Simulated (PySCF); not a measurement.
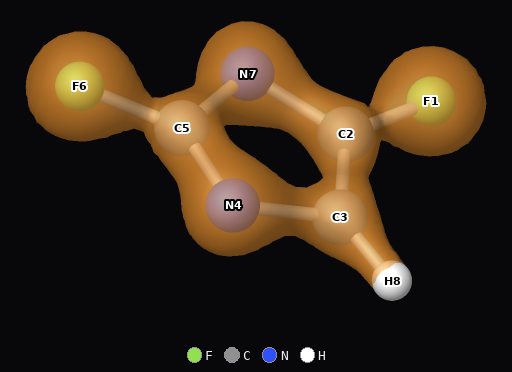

*C₃HF₂N₂ (SMILES Fc1cnc(F)[n-]1) (charge −1). Isosurface of the electron density at 1.5 e/Å³ (orange), seen at an oblique angle.*

Geometry: GFN2-xTB, MD frame at 250 fs, 600 K.

These are results of PBE0/pcSseg-1, SCF density, gas phase, non-relativistic (PySCF 2.14.0), not measurements.

Input

```
{"job": {"kind": "nmr", "xc": "PBE0", "basis": "pcSseg-1", "pop": false}, "charge": -1, "multiplicity": 1}
F     -1.723200    -1.736900    -0.674800
C     -0.820700    -0.805100    -0.340200
C     -0.986000     0.559500     0.026100
N      0.292500     0.995000     0.440200
C      1.090900     0.003400     0.263700
F      2.389600    -0.026000     0.607100
N      0.481800    -1.193300    -0.145600
H     -1.756200     1.270200     0.060400
```

Launched as:

```sh
OMP_NUM_THREADS=1 python probes_run.py task.json out
```

**Which contacts does the surface bridge?**

At this value the surface is in one piece. It bridges the sampled C–N (1.29 Å), C–F (1.34 Å), C–C (1.42 Å) and C–H (1.05 Å) contacts, where the density stays above the isovalue. On the grid the lowest density along these lines, outside the cores, is 2.7 e/Å³ (C–N, 1.29 Å), 1.7 e/Å³ (C–F, 1.34 Å), 1.9 e/Å³ (C–C, 1.42 Å) and 2 e/Å³ (C–H, 1.05 Å).

Time and hardware: the PBE0/pcSseg-1 NMR shielding run behind this (8 atoms in its input) took 9.6 s (wall time) on one thread of Arm Neoverse V1, with a peak memory of 0.55 GiB. The host was shared, so the time is rough.
